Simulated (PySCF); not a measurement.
```xyz
13

Au    0.0136    0.0000    0.0000
O     0.0533   -0.1091    2.0529
H    -0.6793   -0.5910    2.4614
C     0.5310    0.9453    2.9143
H     0.7135    0.5217    3.9106
H     1.4767    1.3030    2.4932
H    -0.1982    1.7659    2.9657
O     0.0533    0.1091   -2.0529
H    -0.6793    0.5910   -2.4614
C     0.5310   -0.9453   -2.9143
H     0.7135   -0.5217   -3.9106
H     1.4767   -1.3030   -2.4932
H    -0.1982   -1.7659   -2.9657
```

Core potentials replace the inner electrons of Au.

The calculation used RKS PBE0, Au def2-SVP with ECP60, O def2-SVP, H def2-SVP, C def2-SVP; non-relativistic Hamiltonian with scalar-relativistic core potentials where named; density fitting in PySCF.

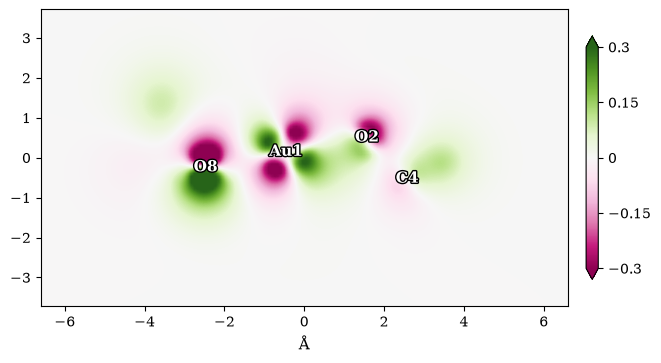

C$_{2}$H$_{8}$AuO$_{2}$ (charge +1). The HOMO−1 on the plane of atoms Au1, O2 and C4 (values in Å⁻³ᐟ²; the overall sign is arbitrary).

### Where does this orbital lie, and at what energy?

It lies mainly on Au1 (about 50 %), O2 (about 15 %) and O8 (about 15 %). Its energy is −13.06 eV.

The PySCF run behind this (13 atoms in its input) took 25 s of wall time on 2 threads of Arm Neoverse V2. The host was shared with other jobs, which can slow a run.
